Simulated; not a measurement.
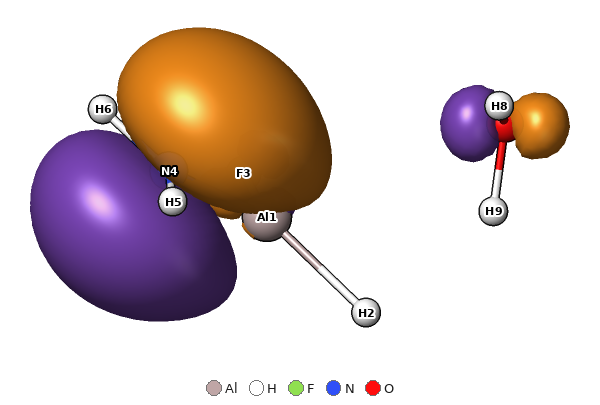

The picture shows: AlFH₃N···H₂O. The HOMO at ±0.1 Å⁻³ᐟ² (orange and purple are the two phases), seen from one side.

Not at a stationary point (largest force 0.9 eV/Å).

All numbers below come from an electronic-structure code, RKS PBE0/6-31G*.

Input file:

```
crystal:
  periodic: [false, false, false]
  atoms:
    - { symbol: Al, position_ang: [0.0, 0.0, 0.0] }
    - { symbol: H, position_ang: [0.0, 0.0, 1.91] }
    - { symbol: F, position_ang: [1.4635, 0.0, -0.845] }
    - { symbol: "N", position_ang: [-1.6627, 0.0, -0.96] }
    - { symbol: H, position_ang: [-2.3316, -0.8164, -0.8614] }
    - { symbol: H, position_ang: [-1.9118, 0.8164, -1.5886] }
    - { symbol: O, position_ang: [-0.2602, 1.9567, 0.6559] }
    - { symbol: H, position_ang: [-1.1988, 2.262, 0.4419] }
    - { symbol: H, position_ang: [-0.1315, 0.9887, 1.8084] }
basis:
  gaussian: { orbitals: "6-31G*" }
hamiltonian:
  xc: pbe0
relax:
  f_tol: 0.15
  max_steps: 25
  restrain:
    - { distance: [0, 6], at: 2.98, k: 30.0 }
    - { distance: [8, 1], at: 1.86, k: 30.0 }
    - { distance: [0, 1], at: 1.56, k: 30.0 }
    - { distance: [8, 6], at: 1.01, k: 30.0 }
output:
  orbitals: {}
```

Run with:

```sh
dft run input.yaml --threads 1 --pin off --max-ram 2048MiB --backend cpu --events-out ev --progress --plain --runs-dir out
```

The fields are those of the run's last geometry, not of the input's.

Question: What is the character of this orbital?

Answer: By Hirshfeld shares it lies mainly on N4 (about 75 %) and Al1 (about 15 %); largely a lone pair of N4. Its energy is −7.32 eV.

The PBE0/6-31G* relaxation behind this (9 atoms in its input) took 17 s of wall time on one thread of AMD EPYC 9R45 (Zen 5), with a peak memory of 0.19 GiB. The host was shared with other jobs. The program was a development build.
